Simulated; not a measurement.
# Glassy 77P₂O₅-23MgO (mol %): density of states

Glassy 77P₂O₅-23MgO (mol %). The cell has 76 atoms. It was melted and quenched with a classical force field, then relaxed with the functional used here. Calculated with the revPBE functional (a plane-wave cutoff of 420 eV and the Γ point alone). The curves show what each element contributes.

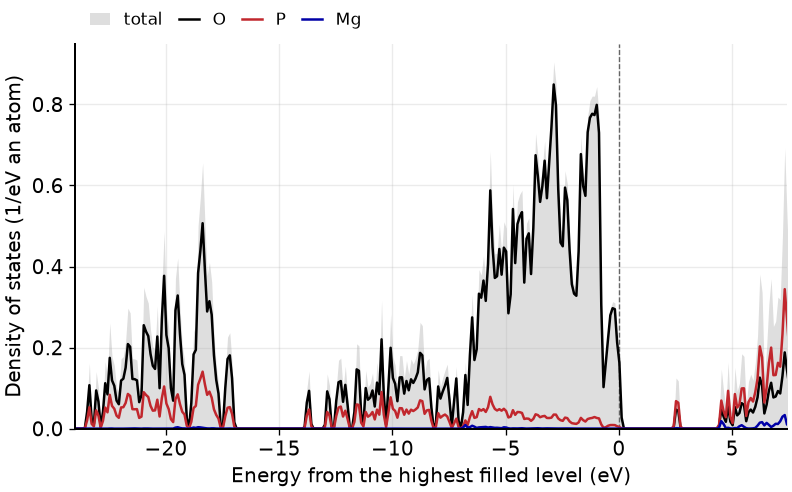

The gap between the highest filled and the lowest empty level is 2.6 eV. Only the Γ point was run; other k-points may narrow this a little. The uppermost 1.5 eV of filled states are almost all O p. In the first eV above the gap, P s has the largest share (about 40 %). Above the gap the curves fall short of the total, since atomic orbitals describe the empty states only in part. The lone peak at 2.6 eV is a single level: the Γ point catches only the bottom of that band, and more k-points would fill the empty stretch above it. Gaps from revPBE are as a rule too small. Another cell of the same composition would give somewhat different levels, above all at the edges of the gap, where single levels can stand apart from the rest.

Cost of the run (SCF and DOS, revPBE, Mg3P20O53, 76 atoms, k-mesh 1×1×1, cutoff 420 eV): 10 s of wall time on 4 threads of Intel Xeon Platinum 8375C at 2.90GHz (Ice Lake), shared host.
